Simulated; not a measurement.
# BNHO (doublet): trial inputs and their diagnosis

2 inputs are run for BNHO (doublet) as typed; the log has to tell whether the result can be used and what must change.

Computed with an electronic-structure code, Gaussian basis. Level: the settings change from run to run.

31 further runs of the same task are left out: 6 for a known fault of the program, 12 that didn't finish, 13 set aside as unsound or not needed. Runs told in other sessions of the task aren't counted.

**1. The geometry**

The geometry is a PBE0/def2-TZVP stationary point (not a proven minimum) of the parent state, kept for this charge and spin.

4 atoms, charge 0, spin multiplicity 2.

Atoms are counted from 1 here; the program's logs count them from 0.

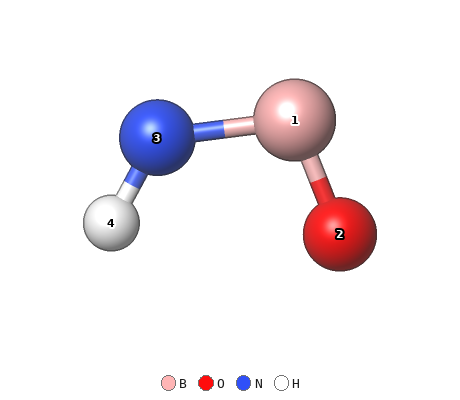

The geometry (boron pink, oxygen red, nitrogen blue, hydrogen white); atoms are numbered from 1 in the order of the file.

**2. Attempt 1**

Input file in.yaml:

```yaml
crystal:
  periodic: [false, false, false]
  atoms:
    - {symbol: B, position_ang: [0.000000, -0.641441, 0.112037]}
    - {symbol: O, position_ang: [0.000000, 0.293033, 1.012076]}
    - {symbol: N, position_ang: [0.000000, 0.081208, -1.152009]}
    - {symbol: H, position_ang: [0.000000, 1.100079, -1.258002]}
basis:
  gaussian: {orbitals: 6-31G, point_charges: [{charge: 0.50, position_ang: [2.817, 0.920, 0.700]}]}
magnetization: {spin_polarized: false, initial_magnetization: 1}
hamiltonian: {xc: pbe}
correlation: {active_space: {window: {electrons: 3, orbitals: 3}}}
scf: {lower_state_search: off}
```

On the command line:

```sh
$ dft run in.yaml --threads 1 --pin off --events-out ev --progress --plain --max-ram 2393MiB
```

Output:

```text
Error: invalid value for `correlation.active_space`: it starts from restricted Hartree–Fock orbitals; set hamiltonian.xc: hf without magnetization.spin_polarized
```

It took 0.03 s on 1 thread of Arm Neoverse V1, shared host.

**Diagnosis.** The run was refused. An active space is asked on a functional's orbitals. Cure: start from Hartree-Fock.

**3. Attempt 2**

Input file in.yaml:

```yaml
crystal:
  periodic: [false, false, false]
  atoms:
    - {symbol: B, position_ang: [0.000000, -0.641441, 0.112037]}
    - {symbol: O, position_ang: [0.000000, 0.293033, 1.012076]}
    - {symbol: N, position_ang: [0.000000, 0.081208, -1.152009]}
    - {symbol: H, position_ang: [0.000000, 1.100079, -1.258002]}
basis:
  gaussian: {orbitals: def2-SVP}
magnetization: {spin_polarized: true, initial_magnetization: 1}
correlation: {method: ccsd, electrons: outside_noble_gas, diis_vectors: 12}
scf: {lower_state_search: light}
nroots: 3
output: {forces: true}
```

Launched as before.

Output:

```text
Error: YAML parse error: error: line 13 column 1: unknown field `nroots`, expected one of crystal, accuracy, basis, kpoints, hamiltonian, magnetization, projection, total_charge, correlation, batch, efield, external_charges, scf, relax, neb, saddle, md, ramp, phonons, dielectric, real_time, elastic, magnetic_configurations, gw, evaluate, workflow, output, checkpoint, execution
  --> <input>:13:1
   |
11 | correlation: {method: ccsd, electrons: outside_noble_gas, diis_ve…
12 | scf: {lower_state_search: light}
13 | nroots: 3
   | ^ unknown field `nroots`, expected one of crystal, accuracy, basis, kpoints, hamiltonian, magnetization, projection, total_charge, correlation, batch, efield, external_charges, scf, relax, neb, saddle, md, ramp, phonons, dielectric, real_time, elastic, magnetic_configurations, gw, evaluate, workflow, output, checkpoint, execution
14 | output: {forces: true}
   |
```

It took 0.03 s on 1 thread of Arm Neoverse V1, shared host.

**Diagnosis.** The run was refused. The input holds a key that the program doesn't read here. Fix: remove it or spell it as the reference does.

**4. Summary**

```tsv
attempt	level	ended	cause	time
1	CASSCF(3,3)/6-31G	refused	an active space is asked on a functional's orbitals	0.03 s
2	CCSD on UHF/def2-SVP	refused	the input holds a key that the program doesn't read here	0.03 s
```

2 refused.
